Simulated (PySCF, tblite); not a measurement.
# CH2ClF: metal-cation adducts, part 2 of 4

tblite 0.8.0 and PySCF 2.14.0. Atoms count from 0.

### 9 Optimising the geometry at PBE0-D3(BJ)/def2-SVP

This step treats CH2AgClF+, `FCCl.[Ag+]`.

The job: settings as JSON, then the geometry in Å.

```
{"job": {"xc": "PBE0", "basis": "def2-SVP", "d3": "d3bj", "grid": 1, "kind": "geom"}, "charge": 1, "multiplicity": 1}
F     -1.490705     0.029388    -0.402886
C     -0.193775    -0.225075    -0.067297
Cl     0.584456     1.373652     0.047516
H     -0.170966    -0.721564     0.908509
H      0.271760    -0.809844    -0.867661
Ag    -1.467374     2.654495    -0.516875
```

Standard output:

```text
step   0  E = -745.49559785  max force = 0.018297
step   1  E = -745.49701759  max force = 0.006188
step   2  E = -745.49715553  max force = 0.000732
step   3  E = -745.49712610  max force = 0.002733
step   4  E = -745.49716181  max force = 0.002724
step   5  E = -745.49719127  max force = 0.000900
step   6  E = -745.49719685  max force = 0.000398
optimisation converged
```

Wall time 20 s (1 thread of Intel Xeon at 2.60GHz, shared host).

Step by step:

| step | energy from step 0 (eV) | largest force component (eV/Å) |
| --- | --- | --- |
| 0 | 0.0000 | 0.9409 |
| 1 | -0.0386 | 0.3182 |
| 2 | -0.0424 | 0.0376 |
| 3 | -0.0416 | 0.1405 |
| 4 | -0.0426 | 0.1401 |
| 5 | -0.0434 | 0.0463 |
| 6 | -0.0435 | 0.0205 |

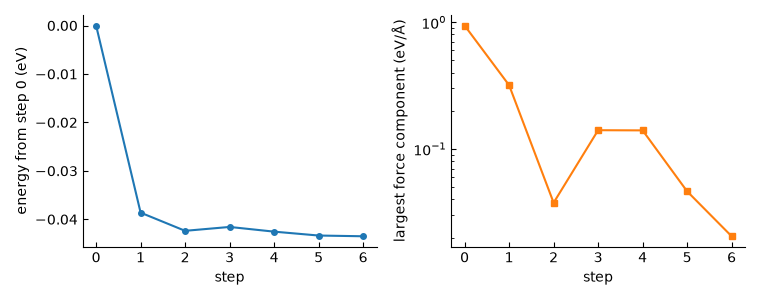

Energy and force, step by step.

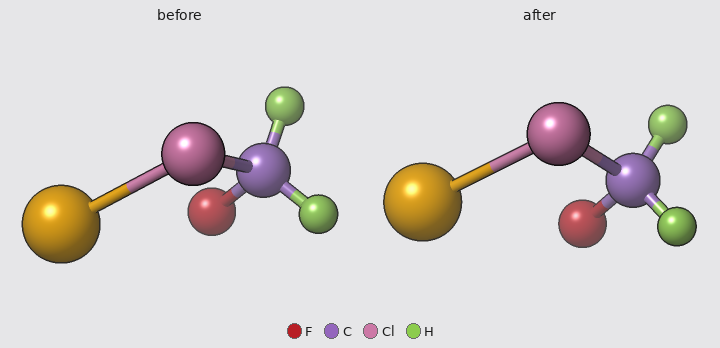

Before and after, at one scale.

Close pairs (by a distance rule), those that changed most:

| bond | before (Å) | after (Å) | change (Å) |
| --- | --- | --- | --- |
| Cl2–Ag5 | 2.484 | 2.574 | +0.090 |
| C1–Cl2 | 1.782 | 1.811 | +0.029 |
| F0–C1 | 1.364 | 1.353 | -0.011 |
| C1–H3 | 1.095 | 1.098 | +0.003 |
| C1–H4 | 1.095 | 1.097 | +0.002 |

The final coordinates are the input of the step that follows.

| at the end point | value |
| --- | --- |
| point group (found at 0.08 Å tolerance) | Cs |
| rotational constants (GHz, main isotopes) | 5.737, 1.892, 1.437 |

### 10 Harmonic vibrations (CH₂AgClF+): PBE0-D3(BJ)/def2-SVP

The job: settings as JSON, then the geometry in Å.

```
{"job": {"xc": "PBE0", "basis": "def2-SVP", "d3": "d3bj", "grid": 2, "kind": "hessian"}, "charge": 1, "multiplicity": 1}
F     -1.527963     0.050550    -0.231339
C     -0.232075    -0.204346     0.061152
Cl     0.702555     1.309018    -0.280245
H     -0.111003    -0.420298     1.130586
H      0.169122    -0.983987    -0.598419
Ag    -1.436754     2.569153    -0.958923
```

Standard output:

```text
coarse grid: 29952 points
cycle   1  E = -743.3418181111  dE = -9.804e+00  |g| = 2.125e+00  |ddm| = 5.375e+00
cycle   2  E = -702.0348060569  dE =  4.131e+01  |g| = 7.355e+00  |ddm| = 1.495e+01
cycle   3  E = -745.4442189118  dE = -4.341e+01  |g| = 5.057e-01  |ddm| = 1.375e+01
cycle   4  E = -745.4421741921  dE =  2.045e-03  |g| = 5.564e-01  |ddm| = 8.244e-01
cycle   5  E = -745.4964114426  dE = -5.424e-02  |g| = 5.664e-02  |ddm| = 3.940e-01
cycle   6  E = -745.4970539101  dE = -6.425e-04  |g| = 2.230e-02  |ddm| = 5.138e-02
cycle   7  E = -745.4971886225  dE = -1.347e-04  |g| = 5.356e-03  |ddm| = 2.931e-02
cycle   8  E = -745.4971952182  dE = -6.596e-06  |g| = 2.503e-03  |ddm| = 8.959e-03
final grid: 59744 points
cycle   9  E = -745.4972140696  dE =  5.845e-07  |g| = 2.939e-03  |ddm| = 6.003e-03
cycle  10  E = -745.4972126771  dE =  1.392e-06  |g| = 3.722e-03  |ddm| = 7.125e-03
cycle  11  E = -745.4972163366  dE = -3.659e-06  |g| = 1.796e-04  |ddm| = 3.913e-03
cycle  12  E = -745.4972163440  dE = -7.392e-09  |g| = 1.633e-05  |ddm| = 1.792e-04
cycle  13  E = -745.4972163440  dE = -4.593e-11  |g| = 6.604e-06  |ddm| = 1.856e-05
converged SCF energy = -745.4972163440

mode    cm-1
  1      87.0
  2      92.7
  3     180.3
  4     420.0
  5     702.6
  6     998.8
  7    1120.8
  8    1229.9
  9    1344.4
 10    1488.9
 11    3136.4
 12    3245.8
ZPE 84.024  H(298)-E 100.745  G(298)-E 2.134 kJ/mol  S 330.75 J/(mol K)
```

Wall time 57 s (1 thread of Intel Xeon at 2.60GHz, shared host); peak memory 1.3 GiB.

Zero-point energy 84.02 kJ/mol (xTB gave 77.62).

### 11 Single point (CH2AgClF+): wB97X-D3(BJ)/def2-TZVP

Geometry: PBE0-D3(BJ)/def2-SVP.

The job: settings as JSON, then the geometry in Å.

```
{"job": {"kind": "sp", "xc": "wB97X", "basis": "def2-TZVP", "d3": "d3bj", "grid": 2}, "charge": 1, "multiplicity": 1}
F     -1.527963     0.050550    -0.231339
C     -0.232075    -0.204346     0.061152
Cl     0.702555     1.309018    -0.280245
H     -0.111003    -0.420298     1.130586
H      0.169122    -0.983987    -0.598419
Ag    -1.436754     2.569153    -0.958923
```

Standard output:

```text
coarse grid: 29952 points
cycle   1  E = -743.4524664077  dE = -7.647e+00  |g| = 3.355e+00  |ddm| = 6.103e+00
cycle   2  E = -702.6446827681  dE =  4.081e+01  |g| = 8.418e+00  |ddm| = 1.354e+01
cycle   3  E = -744.6863550066  dE = -4.204e+01  |g| = 1.630e+00  |ddm| = 1.306e+01
cycle   4  E = -745.9687533337  dE = -1.282e+00  |g| = 1.164e+00  |ddm| = 4.233e+00
cycle   5  E = -746.1843832256  dE = -2.156e-01  |g| = 4.157e-01  |ddm| = 5.319e-01
cycle   6  E = -746.2224618526  dE = -3.808e-02  |g| = 2.122e-01  |ddm| = 2.469e-01
cycle   7  E = -746.2353654227  dE = -1.290e-02  |g| = 5.942e-02  |ddm| = 1.784e-01
cycle   8  E = -746.2365381109  dE = -1.173e-03  |g| = 1.335e-02  |ddm| = 6.789e-02
cycle   9  E = -746.2365928143  dE = -5.470e-05  |g| = 6.699e-03  |ddm| = 1.610e-02
cycle  10  E = -746.2366058074  dE = -1.299e-05  |g| = 1.260e-03  |ddm| = 6.998e-03
cycle  11  E = -746.2366065965  dE = -7.891e-07  |g| = 3.235e-04  |ddm| = 2.350e-03
final grid: 59744 points
cycle  12  E = -746.2366384179  dE = -4.295e-07  |g| = 2.294e-04  |ddm| = 9.918e-04
cycle  13  E = -746.2366384396  dE = -2.172e-08  |g| = 1.030e-04  |ddm| = 3.319e-04
cycle  14  E = -746.2366384445  dE = -4.870e-09  |g| = 5.541e-05  |ddm| = 1.414e-04
converged SCF energy = -746.2366384445
```

Wall time 5.5 s (1 thread of Intel Xeon at 2.60GHz, shared host).

### 12 Relaxing the molecule with GFN2-xTB

This step treats CH₂ClFNa+, `FCCl.[Na+]`.

The job: settings as JSON, then the geometry in Å.

```
{"job": {"kind": "relax", "xc": "GFN2-xTB", "basis": "xTB"}, "charge": 1, "multiplicity": 1}
F     -0.994000     0.841000    -0.336600
C     -0.103000    -0.080300    -0.055800
Cl     1.471900     0.647200     0.417700
H     -0.435400    -0.669600     0.806400
H      0.086600    -0.729300    -0.899800
Na    -2.645600     2.442500    -0.881600
```

Standard output:

```text
step      E/eV     max force
  0    -333.71211    3.038
  1    -333.83184    0.584
  2    -333.84461    0.258
  3    -333.85080    0.256
  4    -333.85536    0.266
  5    -333.86352    0.363
  6    -333.87097    0.346
  7    -333.88034    0.373
  8    -333.89421    0.676
  9    -333.92072    0.997
 10    -333.94465    0.772
 11    -333.96787    0.401
 12    -333.97516    0.245
 13    -333.97829    0.282
 14    -333.98725    0.404
 15    -334.00391    0.723
 16    -334.03362    1.164
 17    -334.06367    1.452
 18    -334.14109    1.294
 19    -334.13410    2.591
 20    -334.21206    0.793
 21    -334.22548    0.637
 22    -334.24741    0.214
 23    -334.24931    0.150
 24    -334.25112    0.090
 25    -334.25157    0.114
 26    -334.25219    0.071
 27    -334.25276    0.044
 28    -334.25301    0.060
 29    -334.25322    0.058
 30    -334.25332    0.033
 31    -334.25336    0.010
```

Along the way: (the energy doesn't fall at every step)

| step | energy from step 0 (eV) | largest force (eV/Å) |
| --- | --- | --- |
| 0 | 0.0000 | 3.0377 |
| 1 | -0.1197 | 0.5836 |
| 2 | -0.1325 | 0.2575 |
| 3 | -0.1387 | 0.2557 |
| 4 | -0.1433 | 0.2662 |
| 5 | -0.1514 | 0.3633 |
| 6 | -0.1589 | 0.3465 |
| 7 | -0.1682 | 0.3726 |
| 8 | -0.1821 | 0.6764 |
| 9 | -0.2086 | 0.9970 |
| 10 | -0.2325 | 0.7723 |
| 11 | -0.2558 | 0.4010 |
| 12 | -0.2631 | 0.2453 |
| 13 | -0.2662 | 0.2820 |
| 14 | -0.2751 | 0.4043 |
| 15 | -0.2918 | 0.7227 |
| 16 | -0.3215 | 1.1639 |
| 17 | -0.3516 | 1.4521 |
| 18 | -0.4290 | 1.2941 |
| 19 | -0.4220 | 2.5909 |
| 20 | -0.5000 | 0.7928 |
| 21 | -0.5134 | 0.6368 |
| 22 | -0.5353 | 0.2141 |
| 23 | -0.5372 | 0.1504 |
| 24 | -0.5390 | 0.0900 |
| 25 | -0.5395 | 0.1141 |
| 26 | -0.5401 | 0.0710 |
| 27 | -0.5407 | 0.0436 |
| 28 | -0.5409 | 0.0596 |
| 29 | -0.5411 | 0.0581 |
| 30 | -0.5412 | 0.0328 |
| 31 | -0.5412 | 0.0101 |

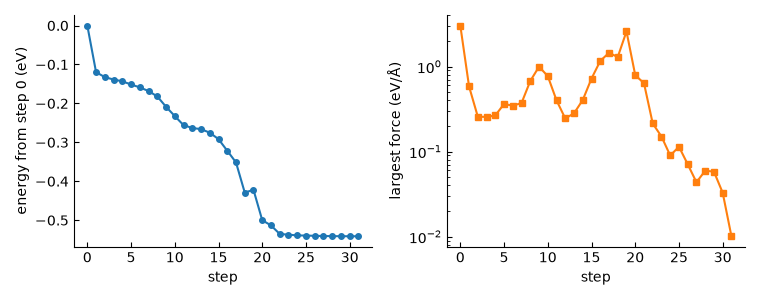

Energy and largest force along the relaxation.

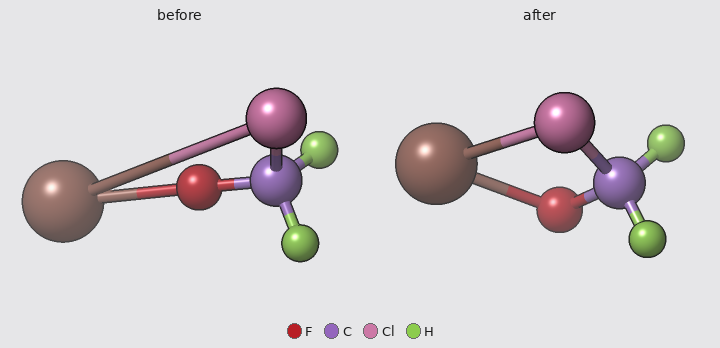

The geometry before (left) and after (right).

Close pairs (by a distance rule), those that changed most:

| bond | before (Å) | after (Å) | change (Å) |
| --- | --- | --- | --- |
| Cl2–Na5 | 4.676 | 2.647 | -2.029 |
| C1–Na5 | 3.676 | 2.923 | -0.752 |
| F0–Na5 | 2.364 | 2.133 | -0.231 |
| F0–C1 | 1.312 | 1.379 | +0.067 |
| C1–Cl2 | 1.798 | 1.747 | -0.051 |
| C1–H4 | 1.081 | 1.094 | +0.013 |
| C1–H3 | 1.096 | 1.094 | -0.002 |

The end geometry stands in the next job.

### 13 Vibrational analysis with GFN2-xTB

The job: settings as JSON, then the geometry in Å.

```
{"job": {"kind": "ir", "xc": "GFN2-xTB", "basis": "xTB"}, "charge": 1, "multiplicity": 1}
F     -1.472460     0.319238    -0.465560
C     -0.231697    -0.142908    -0.080624
Cl     0.758540     1.272933     0.180311
H     -0.350524    -0.701567     0.852355
H      0.176155    -0.747139    -0.896362
Na    -1.499587     2.450894    -0.539805
```

Standard output:

```text
mode    cm-1     km/mol
  1     105.6     12.77
  2     115.5     35.34
  3     132.2     22.12
  4     381.0     22.27
  5     712.4      0.46
  6     931.6      0.08
  7     968.4    125.63
  8    1126.5      5.20
  9    1218.8      9.67
 10    1373.5     12.97
 11    2928.3      1.78
 12    2948.4      5.28
ZPE 77.411  H(298)-E 94.353  G(298)-E -0.281 kJ/mol  S 317.40 J/(mol K)
```

The strongest bands and the atoms that carry them (share of the mass-weighted mode):

| cm⁻¹ | km/mol | atoms |
| --- | --- | --- |
| 106 | 12.8 | Na5 38 %, F0 31 %, Cl2 27 % |
| 116 | 35.3 | F0 31 %, C1 26 %, H3 14 %, H4 14 % |
| 132 | 22.1 | Na5 74 % |
| 381 | 22.3 | F0 55 %, Cl2 33 %, C1 11 % |
| 968 | 125.6 | C1 55 %, F0 41 % |
| 1219 | 9.7 | H3 44 %, H4 44 %, C1 11 % |
| 1374 | 13.0 | H3 46 %, H4 46 % |
| 2948 | 5.3 | H3 48 %, H4 42 % |

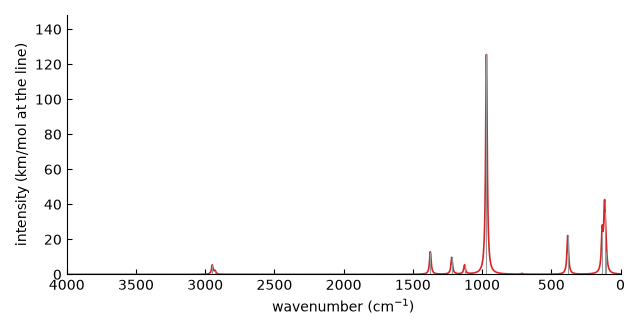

The infrared spectrum from these modes, unscaled. Lines are broadened to a width of 14 cm⁻¹ (Lorentzian).

### 14 Relaxing the molecule at PBE0-D3(BJ)/def2-SVP

This step treats CH₂ClFNa+, `FCCl.[Na+]`.

The job, as its differences from that of step 13:

```diff
@@ -1,2 +1,2 @@
-{"job": {"kind": "ir", "xc": "GFN2-xTB", "basis": "xTB"}, "charge": 1, "multiplicity": 1}
+{"job": {"xc": "PBE0", "basis": "def2-SVP", "d3": "d3bj", "grid": 1, "kind": "geom"}, "charge": 1, "multiplicity": 1}
 F     -1.472460     0.319238    -0.465560
```

Standard output:

```text
step   0  E = -760.75485922  max force = 0.014151
step   1  E = -760.75702885  max force = 0.004500
step   2  E = -760.75718460  max force = 0.002220
step   3  E = -760.75728591  max force = 0.001262
step   4  E = -760.75730164  max force = 0.000196
step   5  E = -760.75731815  max force = 0.000949
step   6  E = -760.75733522  max force = 0.001046
step   7  E = -760.75734503  max force = 0.000399
optimisation converged
```

Run time: 11 s. Hardware: 1 thread of Intel Xeon at 2.60GHz, shared host.

Along the way:

| step | energy from step 0 (eV) | largest force component (eV/Å) |
| --- | --- | --- |
| 0 | 0.0000 | 0.7277 |
| 1 | -0.0590 | 0.2314 |
| 2 | -0.0633 | 0.1142 |
| 3 | -0.0660 | 0.0649 |
| 4 | -0.0665 | 0.0101 |
| 5 | -0.0669 | 0.0488 |
| 6 | -0.0674 | 0.0538 |
| 7 | -0.0676 | 0.0205 |

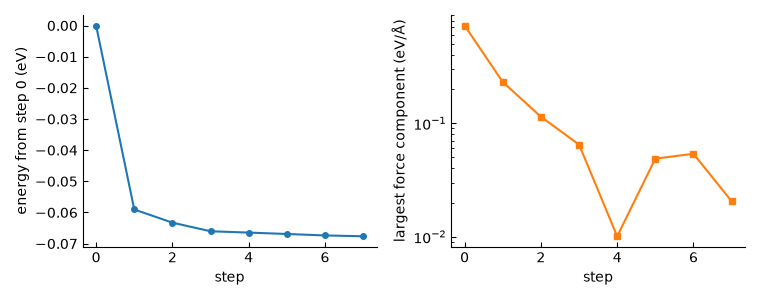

Energy and largest force along the relaxation.

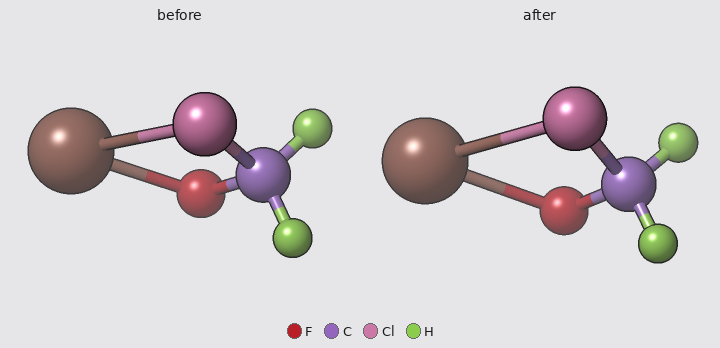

Before and after, at one scale.

Distances of close pairs at the start and the end, largest changes first:

| bond | before (Å) | after (Å) | change (Å) |
| --- | --- | --- | --- |
| Cl2–Na5 | 2.647 | 2.835 | +0.188 |
| C1–Na5 | 2.923 | 3.089 | +0.166 |
| F0–Na5 | 2.133 | 2.269 | +0.136 |
| C1–Cl2 | 1.747 | 1.778 | +0.030 |
| C1–H3 | 1.094 | 1.097 | +0.003 |
| C1–H4 | 1.094 | 1.097 | +0.003 |
| F0–C1 | 1.379 | 1.378 | -0.001 |

The end geometry stands in the next job.

| at the end point | value |
| --- | --- |
| point group (found at 0.08 Å tolerance) | Cs |
| rotational constants (GHz, main isotopes) | 6.568, 3.886, 2.482 |

### 15 Harmonic vibrations (CH2ClFNa+): PBE0-D3(BJ)/def2-SVP

The job: settings as JSON, then the geometry in Å.

```
{"job": {"xc": "PBE0", "basis": "def2-SVP", "d3": "d3bj", "grid": 2, "kind": "hessian"}, "charge": 1, "multiplicity": 1}
F     -1.502155     0.317870    -0.319842
C     -0.236576    -0.170031    -0.076080
Cl     0.863954     1.225093    -0.029547
H     -0.223507    -0.666233     0.902219
H      0.060677    -0.830444    -0.899977
Na    -1.578598     2.576246    -0.523664
```

Standard output:

```text
coarse grid: 6664 points
cycle   1  E = -760.6374416544  dE =  4.375e-01  |g| = 4.767e-01  |ddm| = 2.162e+00
cycle   2  E = -760.5942692478  dE =  4.317e-02  |g| = 6.859e-01  |ddm| = 7.802e-01
cycle   3  E = -760.6827047713  dE = -8.844e-02  |g| = 2.837e-02  |ddm| = 4.633e-01
cycle   4  E = -760.6828021471  dE = -9.738e-05  |g| = 1.678e-02  |ddm| = 3.457e-02
cycle   5  E = -760.6828600516  dE = -5.790e-05  |g| = 3.710e-03  |ddm| = 1.765e-02
cycle   6  E = -760.6828633591  dE = -3.307e-06  |g| = 4.651e-04  |ddm| = 3.630e-03
final grid: 56616 points
cycle   7  E = -760.7573144551  dE = -2.030e-05  |g| = 4.429e-03  |ddm| = 1.276e-02
cycle   8  E = -760.7573124036  dE =  2.051e-06  |g| = 5.690e-03  |ddm| = 7.325e-03
cycle   9  E = -760.7573187317  dE = -6.328e-06  |g| = 5.691e-04  |ddm| = 3.853e-03
cycle  10  E = -760.7573187944  dE = -6.267e-08  |g| = 8.312e-05  |ddm| = 6.072e-04
cycle  11  E = -760.7573187953  dE = -8.757e-10  |g| = 3.854e-05  |ddm| = 8.424e-05
cycle  12  E = -760.7573187956  dE = -3.437e-10  |g| = 8.026e-06  |ddm| = 4.521e-05
cycle  13  E = -760.7573187956  dE = -1.910e-11  |g| = 1.019e-06  |ddm| = 9.371e-06
converged SCF energy = -760.7573187956

mode    cm-1
  1     114.5
  2     123.3
  3     209.7
  4     421.1
  5     760.9
  6     999.0
  7    1056.9
  8    1226.9
  9    1353.2
 10    1481.3
 11    3140.9
 12    3246.0
ZPE 84.539  H(298)-E 100.807  G(298)-E 7.423 kJ/mol  S 313.21 J/(mol K)
```

It took 32 s on 1 thread of Intel Xeon at 2.60GHz, shared host; peak memory 1.1 GiB.

Zero-point energy 84.54 kJ/mol (xTB gave 77.41).

(Continued in part 3 of 4.)
